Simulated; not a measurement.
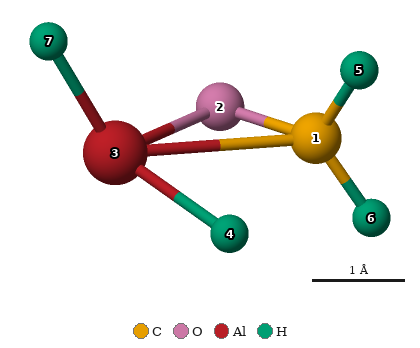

Fig. 1: The starting structure (ball-and-stick view, seen at a tilt; atoms are numbered from 1 in the order of the input). Sticks mark near contacts. Bond lengths as drawn: Al–C 2.29 Å, Al–H 1.61 to 1.67 Å, Al–O 1.86 Å, C–H 1.10 Å and C–O 1.32 Å.

# Molecular dynamics of CH₄AlO (part 1 of 5)

- system: CH₄AlO, multiplicity 2
- method: UKS PBE-D4/6-31G*

It belongs to a series of runs on one base structure; here: dynamics from the highest image of the converged band. Figures and captions count atoms from 1; the log counts them from 0 in places.

## Output
```
Engine: dft, aarch64-unknown-linux-gnu
Functional definition: PBE
  parameter kappa = 0.804
  parameter beta = 0.06672455060314922
  exchange = pbe_x(kappa = kappa, mu = beta*pi^2/3)
  correlation = pbe_c(beta = beta)
686 factors; their error is unknown
mean field evaluation 1: about -9728.8349 eV, gradient 3.9e1 eV
mean field evaluation 2: about -9648.3527 eV, gradient 1.2e2 eV
mean field evaluation 4: about -9734.5611 eV, gradient 1.9e1 eV
mean field evaluation 8: about -9736.2766 eV, gradient 1.9e-1 eV
mean field evaluation 16: about -9736.2457 eV, gradient 1.7e-4 eV
mean field -9736.24571751 eV, -357.8004306541 hartree, gradient 3.1e-5 eV, S^2 0.755505; 0 other end points of the search recorded, 0 dependent functions left out
the calculation of the forces begins
reference -9736.24575834 eV, -357.8004321547 hartree; 16, 15 occupied and 41, 42 virtual orbitals, 686 factors
md step     0: t =     0.00 fs  T =   300.0 K  F+E_penalty+E_count = -9736.34448876 eV  E_kin = 0.193890 eV  conserved = -9736.15059876 eV  (29 SCF iters)
these checks for a lower state are left out or cut short: starts, cluster_reference, orbital_swaps, neighbouring_geometries, increment
686 factors; their error is unknown
mean field -9736.24199150 eV, -357.8002937257 hartree, gradient 2.4e-5 eV, S^2 0.755398; 0 other end points of the search recorded, 0 dependent functions left out
the calculation of the forces begins
reference -9736.24203236 eV, -357.8002952272 hartree; 16, 15 occupied and 41, 42 virtual orbitals, 686 factors
md step     1: t =     0.50 fs  T =   294.4 K  F+E_penalty+E_count = -9736.34080437 eV  E_kin = 0.190290 eV  conserved = -9736.15051435 eV  (31 SCF iters)
[... from here on the SCF iterations and repeated set-up lines of each step are left out, up to the last step ...]
md step     2: t =     1.00 fs  T =   279.3 K  F+E_penalty+E_count = -9736.33083631 eV  E_kin = 0.180487 eV  conserved = -9736.15034956 eV  (31 SCF iters)
md step     3: t =     1.50 fs  T =   258.3 K  F+E_penalty+E_count = -9736.31708451 eV  E_kin = 0.166924 eV  conserved = -9736.15016004 eV  (32 SCF iters)
md step     4: t =     2.00 fs  T =   235.9 K  F+E_penalty+E_count = -9736.30248733 eV  E_kin = 0.152492 eV  conserved = -9736.14999571 eV  (32 SCF iters)
md step     5: t =     2.50 fs  T =   216.2 K  F+E_penalty+E_count = -9736.28962802 eV  E_kin = 0.139737 eV  conserved = -9736.14989094 eV  (32 SCF iters)
md step     6: t =     3.00 fs  T =   201.6 K  F+E_penalty+E_count = -9736.28017569 eV  E_kin = 0.130315 eV  conserved = -9736.14986108 eV  (32 SCF iters)
md step     7: t =     3.50 fs  T =   193.0 K  F+E_penalty+E_count = -9736.27462205 eV  E_kin = 0.124718 eV  conserved = -9736.14990447 eV  (32 SCF iters)
md step     8: t =     4.00 fs  T =   189.2 K  F+E_penalty+E_count = -9736.27229800 eV  E_kin = 0.122292 eV  conserved = -9736.15000579 eV  (32 SCF iters)
md step     9: t =     4.50 fs  T =   188.0 K  F+E_penalty+E_count = -9736.27161779 eV  E_kin = 0.121478 eV  conserved = -9736.15013986 eV  (31 SCF iters)
md step    10: t =     5.00 fs  T =   186.0 K  F+E_penalty+E_count = -9736.27049118 eV  E_kin = 0.120217 eV  conserved = -9736.15027388 eV  (32 SCF iters)
md step    11: t =     5.50 fs  T =   180.2 K  F+E_penalty+E_count = -9736.26686050 eV  E_kin = 0.116491 eV  conserved = -9736.15036955 eV  (32 SCF iters)
md step    12: t =     6.00 fs  T =   168.5 K  F+E_penalty+E_count = -9736.25931700 eV  E_kin = 0.108928 eV  conserved = -9736.15038863 eV  (31 SCF iters)
md step    13: t =     6.50 fs  T =   150.7 K  F+E_penalty+E_count = -9736.24769414 eV  E_kin = 0.097389 eV  conserved = -9736.15030543 eV  (30 SCF iters)
md step    14: t =     7.00 fs  T =   128.9 K  F+E_penalty+E_count = -9736.23343119 eV  E_kin = 0.083305 eV  conserved = -9736.15012662 eV  (30 SCF iters)
md step    15: t =     7.50 fs  T =   107.6 K  F+E_penalty+E_count = -9736.21942135 eV  E_kin = 0.069517 eV  conserved = -9736.14990475 eV  (31 SCF iters)
md step    16: t =     8.00 fs  T =    92.0 K  F+E_penalty+E_count = -9736.20916522 eV  E_kin = 0.059437 eV  conserved = -9736.14972822 eV  (27 SCF iters)
md step    17: t =     8.50 fs  T =    86.2 K  F+E_penalty+E_count = -9736.20540727 eV  E_kin = 0.055726 eV  conserved = -9736.14968101 eV  (27 SCF iters)
md step    18: t =     9.00 fs  T =    91.4 K  F+E_penalty+E_count = -9736.20886888 eV  E_kin = 0.059076 eV  conserved = -9736.14979284 eV  (29 SCF iters)
md step    19: t =     9.50 fs  T =   104.9 K  F+E_penalty+E_count = -9736.21780991 eV  E_kin = 0.067792 eV  conserved = -9736.15001752 eV  (30 SCF iters)
md step    20: t =    10.00 fs  T =   121.4 K  F+E_penalty+E_count = -9736.22872673 eV  E_kin = 0.078467 eV  conserved = -9736.15025975 eV  (30 SCF iters)
md step    21: t =    10.50 fs  T =   135.2 K  F+E_penalty+E_count = -9736.23780000 eV  E_kin = 0.087373 eV  conserved = -9736.15042745 eV  (31 SCF iters)
md step    22: t =    11.00 fs  T =   142.1 K  F+E_penalty+E_count = -9736.24231809 eV  E_kin = 0.091846 eV  conserved = -9736.15047192 eV  (30 SCF iters)
md step    23: t =    11.50 fs  T =   140.9 K  F+E_penalty+E_count = -9736.24145948 eV  E_kin = 0.091062 eV  conserved = -9736.15039710 eV  (31 SCF iters)
md step    24: t =    12.00 fs  T =   133.1 K  F+E_penalty+E_count = -9736.23627234 eV  E_kin = 0.086028 eV  conserved = -9736.15024401 eV  (31 SCF iters)
md step    25: t =    12.50 fs  T =   122.2 K  F+E_penalty+E_count = -9736.22906518 eV  E_kin = 0.078997 eV  conserved = -9736.15006824 eV  (31 SCF iters)
md step    26: t =    13.00 fs  T =   112.4 K  F+E_penalty+E_count = -9736.22255179 eV  E_kin = 0.072632 eV  conserved = -9736.14991994 eV  (32 SCF iters)
md step    27: t =    13.50 fs  T =   107.1 K  F+E_penalty+E_count = -9736.21905281 eV  E_kin = 0.069219 eV  conserved = -9736.14983359 eV  (31 SCF iters)
md step    28: t =    14.00 fs  T =   108.5 K  F+E_penalty+E_count = -9736.21993737 eV  E_kin = 0.070114 eV  conserved = -9736.14982346 eV  (32 SCF iters)
md step    29: t =    14.50 fs  T =   116.8 K  F+E_penalty+E_count = -9736.22537995 eV  E_kin = 0.075495 eV  conserved = -9736.14988544 eV  (32 SCF iters)
md step    30: t =    15.00 fs  T =   130.6 K  F+E_penalty+E_count = -9736.23441435 eV  E_kin = 0.084413 eV  conserved = -9736.15000168 eV  (32 SCF iters)
md step    31: t =    15.50 fs  T =   147.1 K  F+E_penalty+E_count = -9736.24521590 eV  E_kin = 0.095070 eV  conserved = -9736.15014548 eV  (31 SCF iters)
md step    32: t =    16.00 fs  T =   162.9 K  F+E_penalty+E_count = -9736.25553488 eV  E_kin = 0.105251 eV  conserved = -9736.15028431 eV  (32 SCF iters)
md step    33: t =    16.50 fs  T =   174.6 K  F+E_penalty+E_count = -9736.26322597 eV  E_kin = 0.112844 eV  conserved = -9736.15038212 eV  (32 SCF iters)
md step    34: t =    17.00 fs  T =   180.1 K  F+E_penalty+E_count = -9736.26682682 eV  E_kin = 0.116423 eV  conserved = -9736.15040409 eV  (31 SCF iters)
md step    35: t =    17.50 fs  T =   179.1 K  F+E_penalty+E_count = -9736.26609493 eV  E_kin = 0.115767 eV  conserved = -9736.15032806 eV  (32 SCF iters)
md step    36: t =    18.00 fs  T =   173.5 K  F+E_penalty+E_count = -9736.26232085 eV  E_kin = 0.112159 eV  conserved = -9736.15016157 eV  (32 SCF iters)
md step    37: t =    18.50 fs  T =   167.4 K  F+E_penalty+E_count = -9736.25817251 eV  E_kin = 0.108220 eV  conserved = -9736.14995268 eV  (30 SCF iters)
md step    38: t =    19.00 fs  T =   165.8 K  F+E_penalty+E_count = -9736.25692711 eV  E_kin = 0.107147 eV  conserved = -9736.14978018 eV  (32 SCF iters)
md step    39: t =    19.50 fs  T =   172.6 K  F+E_penalty+E_count = -9736.26126156 eV  E_kin = 0.111544 eV  conserved = -9736.14971761 eV  (32 SCF iters)
md step    40: t =    20.00 fs  T =   189.3 K  F+E_penalty+E_count = -9736.27214522 eV  E_kin = 0.122355 eV  conserved = -9736.14978998 eV  (32 SCF iters)
md step    41: t =    20.50 fs  T =   214.3 K  F+E_penalty+E_count = -9736.28846824 eV  E_kin = 0.138512 eV  conserved = -9736.14995595 eV  (32 SCF iters)
md step    42: t =    21.00 fs  T =   243.7 K  F+E_penalty+E_count = -9736.30766133 eV  E_kin = 0.157530 eV  conserved = -9736.15013141 eV  (32 SCF iters)
md step    43: t =    21.50 fs  T =   273.4 K  F+E_penalty+E_count = -9736.32696543 eV  E_kin = 0.176730 eV  conserved = -9736.15023550 eV  (32 SCF iters)
md step    44: t =    22.00 fs  T =   300.9 K  F+E_penalty+E_count = -9736.34467364 eV  E_kin = 0.194447 eV  conserved = -9736.15022709 eV  (32 SCF iters)
md step    45: t =    22.50 fs  T =   326.0 K  F+E_penalty+E_count = -9736.36079893 eV  E_kin = 0.210687 eV  conserved = -9736.15011150 eV  (32 SCF iters)
md step    46: t =    23.00 fs  T =   351.4 K  F+E_penalty+E_count = -9736.37702834 eV  E_kin = 0.227100 eV  conserved = -9736.14992792 eV  (32 SCF iters)
md step    47: t =    23.50 fs  T =   381.3 K  F+E_penalty+E_count = -9736.39614936 eV  E_kin = 0.246421 eV  conserved = -9736.14972839 eV  (31 SCF iters)
md step    48: t =    24.00 fs  T =   420.4 K  F+E_penalty+E_count = -9736.42125660 eV  E_kin = 0.271694 eV  conserved = -9736.14956233 eV  (30 SCF iters)
md step    49: t =    24.50 fs  T =   472.7 K  F+E_penalty+E_count = -9736.45499162 eV  E_kin = 0.305523 eV  conserved = -9736.14946824 eV  (31 SCF iters, 3 dispersion substeps)
md step    50: t =    25.00 fs  T =   540.8 K  F+E_penalty+E_count = -9736.49895884 eV  E_kin = 0.349495 eV  conserved = -9736.14946412 eV  (31 SCF iters, 3 dispersion substeps)
md step    51: t =    25.50 fs  T =   624.8 K  F+E_penalty+E_count = -9736.55338975 eV  E_kin = 0.403827 eV  conserved = -9736.14956319 eV  (31 SCF iters, 3 dispersion substeps)
md step    52: t =    26.00 fs  T =   722.9 K  F+E_penalty+E_count = -9736.61697589 eV  E_kin = 0.467195 eV  conserved = -9736.14978063 eV  (30 SCF iters, 3 dispersion substeps)
md step    53: t =    26.50 fs  T =   830.2 K  F+E_penalty+E_count = -9736.68672296 eV  E_kin = 0.536584 eV  conserved = -9736.15013915 eV  (31 SCF iters, 3 dispersion substeps)
md step    54: t =    27.00 fs  T =   939.3 K  F+E_penalty+E_count = -9736.75771450 eV  E_kin = 0.607045 eV  conserved = -9736.15066961 eV  (30 SCF iters, 3 dispersion substeps)
md step    55: t =    27.50 fs  T =  1038.8 K  F+E_penalty+E_count = -9736.82280195 eV  E_kin = 0.671406 eV  conserved = -9736.15139601 eV  (31 SCF iters, 3 dispersion substeps)
md step    56: t =    28.00 fs  T =  1114.3 K  F+E_penalty+E_count = -9736.87247332 eV  E_kin = 0.720179 eV  conserved = -9736.15229411 eV  (30 SCF iters, 3 dispersion substeps)
md step    57: t =    28.50 fs  T =  1148.5 K  F+E_penalty+E_count = -9736.89551708 eV  E_kin = 0.742302 eV  conserved = -9736.15321511 eV  (30 SCF iters, 3 dispersion substeps)
md step    58: t =    29.00 fs  T =  1126.1 K  F+E_penalty+E_count = -9736.88156577 eV  E_kin = 0.727776 eV  conserved = -9736.15379010 eV  (30 SCF iters, 3 dispersion substeps)
md step    59: t =    29.50 fs  T =  1041.7 K  F+E_penalty+E_count = -9736.82670952 eV  E_kin = 0.673275 eV  conserved = -9736.15343413 eV  (30 SCF iters, 3 dispersion substeps)
md step    60: t =    30.00 fs  T =   912.9 K  F+E_penalty+E_count = -9736.74166999 eV  E_kin = 0.589982 eV  conserved = -9736.15168822 eV  (29 SCF iters, 3 dispersion substeps)
md step    61: t =    30.50 fs  T =   786.3 K  F+E_penalty+E_count = -9736.65714011 eV  E_kin = 0.508180 eV  conserved = -9736.14895962 eV  (30 SCF iters, 3 dispersion substeps)
md step    62: t =    31.00 fs  T =   726.1 K  F+E_penalty+E_count = -9736.61615465 eV  E_kin = 0.469271 eV  conserved = -9736.14688400 eV  (31 SCF iters, 3 dispersion substeps)
md step    63: t =    31.50 fs  T =   778.0 K  F+E_penalty+E_count = -9736.64994292 eV  E_kin = 0.502797 eV  conserved = -9736.14714632 eV  (31 SCF iters, 3 dispersion substeps)
md step    64: t =    32.00 fs  T =   935.8 K  F+E_penalty+E_count = -9736.75441181 eV  E_kin = 0.604780 eV  conserved = -9736.14963188 eV  (31 SCF iters, 3 dispersion substeps)
md step    65: t =    32.50 fs  T =  1143.9 K  F+E_penalty+E_count = -9736.89182003 eV  E_kin = 0.739276 eV  conserved = -9736.15254411 eV  (31 SCF iters, 3 dispersion substeps)
md step    66: t =    33.00 fs  T =  1333.5 K  F+E_penalty+E_count = -9737.01615336 eV  E_kin = 0.861850 eV  conserved = -9736.15430366 eV  (31 SCF iters, 3 dispersion substeps)
md step    67: t =    33.50 fs  T =  1457.9 K  F+E_penalty+E_count = -9737.09680811 eV  E_kin = 0.942219 eV  conserved = -9736.15458949 eV  (31 SCF iters, 3 dispersion substeps)
md step    68: t =    34.00 fs  T =  1502.6 K  F+E_penalty+E_count = -9737.12503804 eV  E_kin = 0.971137 eV  conserved = -9736.15390068 eV  (30 SCF iters, 3 dispersion substeps)
md step    69: t =    34.50 fs  T =  1477.6 K  F+E_penalty+E_count = -9737.10781098 eV  E_kin = 0.954973 eV  conserved = -9736.15283755 eV  (30 SCF iters, 3 dispersion substeps)
md step    70: t =    35.00 fs  T =  1403.9 K  F+E_penalty+E_count = -9737.05911850 eV  E_kin = 0.907330 eV  conserved = -9736.15178884 eV  (31 SCF iters, 3 dispersion substeps)
md step    71: t =    35.50 fs  T =  1304.2 K  F+E_penalty+E_count = -9736.99384351 eV  E_kin = 0.842914 eV  conserved = -9736.15092988 eV  (31 SCF iters, 3 dispersion substeps)
md step    72: t =    36.00 fs  T =  1198.2 K  F+E_penalty+E_count = -9736.92469850 eV  E_kin = 0.774391 eV  conserved = -9736.15030700 eV  (31 SCF iters, 3 dispersion substeps)
md step    73: t =    36.50 fs  T =  1100.5 K  F+E_penalty+E_count = -9736.86118011 eV  E_kin = 0.711276 eV  conserved = -9736.14990459 eV  (32 SCF iters, 3 dispersion substeps)
md step    74: t =    37.00 fs  T =  1021.0 K  F+E_penalty+E_count = -9736.80956077 eV  E_kin = 0.659878 eV  conserved = -9736.14968249 eV  (31 SCF iters, 3 dispersion substeps)
md step    75: t =    37.50 fs  T =   965.1 K  F+E_penalty+E_count = -9736.77336112 eV  E_kin = 0.623769 eV  conserved = -9736.14959218 eV  (31 SCF iters, 3 dispersion substeps)
md step    76: t =    38.00 fs  T =   935.3 K  F+E_penalty+E_count = -9736.75405052 eV  E_kin = 0.604463 eV  conserved = -9736.14958779 eV  (31 SCF iters, 3 dispersion substeps)
md step    77: t =    38.50 fs  T =   931.7 K  F+E_penalty+E_count = -9736.75178871 eV  E_kin = 0.602156 eV  conserved = -9736.14963315 eV  (30 SCF iters, 3 dispersion substeps)
md step    78: t =    39.00 fs  T =   953.6 K  F+E_penalty+E_count = -9736.76601534 eV  E_kin = 0.616305 eV  conserved = -9736.14970990 eV  (31 SCF iters, 3 dispersion substeps)
md step    79: t =    39.50 fs  T =   999.4 K  F+E_penalty+E_count = -9736.79572124 eV  E_kin = 0.645893 eV  conserved = -9736.14982822 eV  (31 SCF iters, 3 dispersion substeps)
md step    80: t =    40.00 fs  T =  1066.4 K  F+E_penalty+E_count = -9736.83926241 eV  E_kin = 0.689218 eV  conserved = -9736.15004482 eV  (31 SCF iters, 3 dispersion substeps)
md step    81: t =    40.50 fs  T =  1149.7 K  F+E_penalty+E_count = -9736.89352411 eV  E_kin = 0.743044 eV  conserved = -9736.15048040 eV  (31 SCF iters, 3 dispersion substeps)
md step    82: t =    41.00 fs  T =  1239.2 K  F+E_penalty+E_count = -9736.95223190 eV  E_kin = 0.800921 eV  conserved = -9736.15131085 eV  (31 SCF iters, 3 dispersion substeps)
md step    83: t =    41.50 fs  T =  1316.7 K  F+E_penalty+E_count = -9737.00363970 eV  E_kin = 0.850966 eV  conserved = -9736.15267387 eV  (31 SCF iters, 3 dispersion substeps)
md step    84: t =    42.00 fs  T =  1353.3 K  F+E_penalty+E_count = -9737.02909712 eV  E_kin = 0.874650 eV  conserved = -9736.15444667 eV  (31 SCF iters, 3 dispersion substeps)
md step    85: t =    42.50 fs  T =  1315.1 K  F+E_penalty+E_count = -9737.00584151 eV  E_kin = 0.849917 eV  conserved = -9736.15592425 eV  (31 SCF iters, 3 dispersion substeps)
md step    86: t =    43.00 fs  T =  1180.0 K  F+E_penalty+E_count = -9736.91836279 eV  E_kin = 0.762653 eV  conserved = -9736.15570999 eV  (31 SCF iters, 3 dispersion substeps)
md step    87: t =    43.50 fs  T =   968.5 K  F+E_penalty+E_count = -9736.77852619 eV  E_kin = 0.625930 eV  conserved = -9736.15259600 eV  (31 SCF iters, 3 dispersion substeps)
md step    88: t =    44.00 fs  T =   761.8 K  F+E_penalty+E_count = -9736.64005671 eV  E_kin = 0.492378 eV  conserved = -9736.14767862 eV  (31 SCF iters, 3 dispersion substeps)
md step    89: t =    44.50 fs  T =   671.0 K  F+E_penalty+E_count = -9736.57862976 eV  E_kin = 0.433653 eV  conserved = -9736.14497721 eV  (31 SCF iters, 3 dispersion substeps)
md step    90: t =    45.00 fs  T =   753.4 K  F+E_penalty+E_count = -9736.63413142 eV  E_kin = 0.486911 eV  conserved = -9736.14722067 eV  (31 SCF iters, 3 dispersion substeps)
md step    91: t =    45.50 fs  T =   961.5 K  F+E_penalty+E_count = -9736.77348091 eV  E_kin = 0.621415 eV  conserved = -9736.15206568 eV  (31 SCF iters, 3 dispersion substeps)
md step    92: t =    46.00 fs  T =  1186.9 K  F+E_penalty+E_count = -9736.92248700 eV  E_kin = 0.767068 eV  conserved = -9736.15541922 eV  (32 SCF iters, 3 dispersion substeps)
md step    93: t =    46.50 fs  T =  1343.5 K  F+E_penalty+E_count = -9737.02425251 eV  E_kin = 0.868329 eV  conserved = -9736.15592378 eV  (32 SCF iters, 3 dispersion substeps)
md step    94: t =    47.00 fs  T =  1405.0 K  F+E_penalty+E_count = -9737.06268432 eV  E_kin = 0.908040 eV  conserved = -9736.15464450 eV  (32 SCF iters, 3 dispersion substeps)
md step    95: t =    47.50 fs  T =  1388.5 K  F+E_penalty+E_count = -9737.05030077 eV  E_kin = 0.897356 eV  conserved = -9736.15294438 eV  (31 SCF iters, 3 dispersion substeps)
md step    96: t =    48.00 fs  T =  1326.4 K  F+E_penalty+E_count = -9737.00877839 eV  E_kin = 0.857239 eV  conserved = -9736.15153935 eV  (31 SCF iters, 3 dispersion substeps)
md step    97: t =    48.50 fs  T =  1248.5 K  F+E_penalty+E_count = -9736.95746982 eV  E_kin = 0.806880 eV  conserved = -9736.15059005 eV  (29 SCF iters, 3 dispersion substeps)
md step    98: t =    49.00 fs  T =  1176.0 K  F+E_penalty+E_count = -9736.91004512 eV  E_kin = 0.760034 eV  conserved = -9736.15001104 eV  (31 SCF iters, 3 dispersion substeps)
md step    99: t =    49.50 fs  T =  1122.5 K  F+E_penalty+E_count = -9736.87512146 eV  E_kin = 0.725450 eV  conserved = -9736.14967164 eV  (31 SCF iters, 3 dispersion substeps)
md step   100: t =    50.00 fs  T =  1096.1 K  F+E_penalty+E_count = -9736.85787730 eV  E_kin = 0.708407 eV  conserved = -9736.14947042 eV  (31 SCF iters, 3 dispersion substeps)
md step   101: t =    50.50 fs  T =  1101.7 K  F+E_penalty+E_count = -9736.86140595 eV  E_kin = 0.712055 eV  conserved = -9736.14935139 eV  (30 SCF iters, 3 dispersion substeps)
md step   102: t =    51.00 fs  T =  1142.2 K  F+E_penalty+E_count = -9736.88751917 eV  E_kin = 0.738216 eV  conserved = -9736.14930355 eV  (31 SCF iters, 3 dispersion substeps)
md step   103: t =    51.50 fs  T =  1218.6 K  F+E_penalty+E_count = -9736.93693684 eV  E_kin = 0.787581 eV  conserved = -9736.14935627 eV  (31 SCF iters, 3 dispersion substeps)
md step   104: t =    52.00 fs  T =  1329.5 K  F+E_penalty+E_count = -9737.00882900 eV  E_kin = 0.859257 eV  conserved = -9736.14957158 eV  (31 SCF iters, 3 dispersion substeps)
md step   105: t =    52.50 fs  T =  1469.6 K  F+E_penalty+E_count = -9737.09983122 eV  E_kin = 0.949803 eV  conserved = -9736.15002775 eV  (31 SCF iters, 3 dispersion substeps)
md step   106: t =    53.00 fs  T =  1627.8 K  F+E_penalty+E_count = -9737.20286689 eV  E_kin = 1.052066 eV  conserved = -9736.15080116 eV  (30 SCF iters, 3 dispersion substeps)
md step   107: t =    53.50 fs  T =  1785.9 K  F+E_penalty+E_count = -9737.30614783 eV  E_kin = 1.154203 eV  conserved = -9736.15194509 eV  (30 SCF iters, 3 dispersion substeps)
md step   108: t =    54.00 fs  T =  1917.5 K  F+E_penalty+E_count = -9737.39271070 eV  E_kin = 1.239267 eV  conserved = -9736.15344329 eV  (30 SCF iters, 3 dispersion substeps)
md step   109: t =    54.50 fs  T =  1990.0 K  F+E_penalty+E_count = -9737.44122738 eV  E_kin = 1.286133 eV  conserved = -9736.15509414 eV  (29 SCF iters, 3 dispersion substeps)
md step   110: t =    55.00 fs  T =  1970.5 K  F+E_penalty+E_count = -9737.42982636 eV  E_kin = 1.273509 eV  conserved = -9736.15631768 eV  (29 SCF iters, 3 dispersion substeps)
md step   111: t =    55.50 fs  T =  1840.4 K  F+E_penalty+E_count = -9737.34553049 eV  E_kin = 1.189479 eV  conserved = -9736.15605164 eV  (30 SCF iters, 3 dispersion substeps)
md step   112: t =    56.00 fs  T =  1619.1 K  F+E_penalty+E_count = -9737.19975937 eV  E_kin = 1.046451 eV  conserved = -9736.15330843 eV  (30 SCF iters, 3 dispersion substeps)
md step   113: t =    56.50 fs  T =  1379.8 K  F+E_penalty+E_count = -9737.04051035 eV  E_kin = 0.891793 eV  conserved = -9736.14871770 eV  (31 SCF iters, 3 dispersion substeps)
md step   114: t =    57.00 fs  T =  1228.9 K  F+E_penalty+E_count = -9736.93963537 eV  E_kin = 0.794215 eV  conserved = -9736.14542054 eV  (30 SCF iters, 3 dispersion substeps)
md step   115: t =    57.50 fs  T =  1238.1 K  F+E_penalty+E_count = -9736.94655319 eV  E_kin = 0.800195 eV  conserved = -9736.14635808 eV  (30 SCF iters, 3 dispersion substeps)
```

The PBE-D4/6-31G* dynamics run behind this (7 atoms in its input) took 7.7 min of wall time on one thread of Arm Neoverse V1. Command: `dft run input.yaml --threads 1 --pin off --max-ram 2048MiB --backend cpu --events-out ev --progress --plain --runs-dir out`. The host was shared, so the time is rough. The program was a development build.
